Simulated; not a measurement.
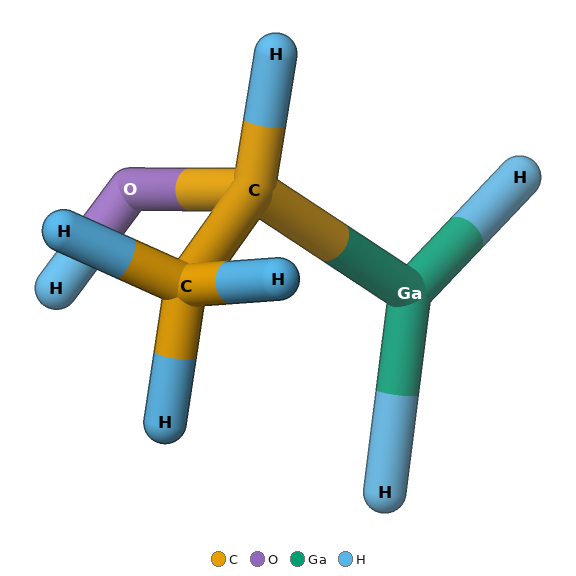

The structure as it stands in the input.

Input file:

```yaml
crystal:
  periodic: [false, false, false]
  atoms:
    - {symbol: C, position_ang: [-0.861512, 1.068557, 0.329570]}
    - {symbol: C, position_ang: [-0.436224, -0.361265, 0.164392]}
    - {symbol: O, position_ang: [0.645056, -0.728771, 1.098423]}
    - {symbol: Ga, position_ang: [0.849435, -0.966600, -1.202929]}
    - {symbol: H, position_ang: [-1.688548, 1.292185, -0.348701]}
    - {symbol: H, position_ang: [-1.202606, 1.274384, 1.351721]}
    - {symbol: H, position_ang: [-0.050811, 1.764615, 0.089221]}
    - {symbol: H, position_ang: [-1.252370, -1.047160, 0.391387]}
    - {symbol: H, position_ang: [1.115650, 0.076239, 1.338388]}
    - {symbol: H, position_ang: [1.938784, 0.099801, -1.592506]}
    - {symbol: H, position_ang: [0.943136, -2.471977, -1.618975]}
basis:
  gaussian: {orbitals: def2-SVP}
hamiltonian: {xc: {name: BLYP}}
md: {timestep: 2 fs, n_steps: 20, ensemble: nve, temperature: 300, initial_velocities: maxwell_boltzmann, seed: 241}
```

It was started with:

```sh
dft run in.yaml --threads 2 --pin off --events-out ev --progress --plain --max-ram 32768MiB --backend cpu
```

Output (its end):

```
mean field -56602.03593222 eV, -2080.0864542713 hartree, gradient 1.8e-5 eV, S^2 0.000000; 1 other end points of the search recorded, 0 dependent functions left out
the calculation of the forces begins
reference -56602.03627440 eV, -2080.0864668461 hartree; 29, 29 occupied and 80, 80 virtual orbitals, 1220 factors
md step    20: t =    40.00 fs  T =   131.0 K  F+E_penalty+E_count = -56602.03593222 eV  E_kin = 0.152445 eV  conserved = -56601.88348721 eV  (31 SCF iters)
Total energy: -56602.03627440 eV, -2080.0864668461 hartree
Atom 0 at    -0.908441     1.106725     0.330275 Å, force    -0.156775     0.092019     0.876067 eV/Å
Atom 1 at    -0.400389    -0.295421     0.193413 Å, force     1.314138     0.218508    -1.198925 eV/Å
Atom 2 at     0.638316    -0.746011     1.137693 Å, force     0.369905     0.472527     0.592842 eV/Å
Atom 3 at     0.854433    -0.981881    -1.219005 Å, force     0.648532     0.899275    -0.434624 eV/Å
Atom 4 at    -1.828591     1.211488    -0.307765 Å, force     0.706346     0.391643     0.017045 eV/Å
Atom 5 at    -1.267054     1.212357     1.379325 Å, force    -0.158626     0.216746     0.126097 eV/Å
Atom 6 at    -0.109937     1.886284     0.223234 Å, force    -0.472522    -0.095254    -0.529555 eV/Å
Atom 7 at    -1.179203    -0.990508     0.292264 Å, force    -1.685663    -1.348766     0.464698 eV/Å
Atom 8 at     1.154245     0.039816     1.441511 Å, force    -0.160483    -0.287804    -0.197957 eV/Å
Atom 9 at     1.954957     0.228585    -1.609369 Å, force    -0.406452    -0.783032     0.162793 eV/Å
Atom 10 at     0.972251    -2.508680    -1.674176 Å, force     0.001599     0.224138     0.121519 eV/Å
Dipole moment:    -0.237237     0.297202     0.194400 e Å
```

The calculation finished and met its thresholds.

Cost: the calculation behind this (11 atoms in its input) took 40 s of wall time on 2 threads of AMD EPYC 7R13. The host was shared with other jobs. The program was a development build.
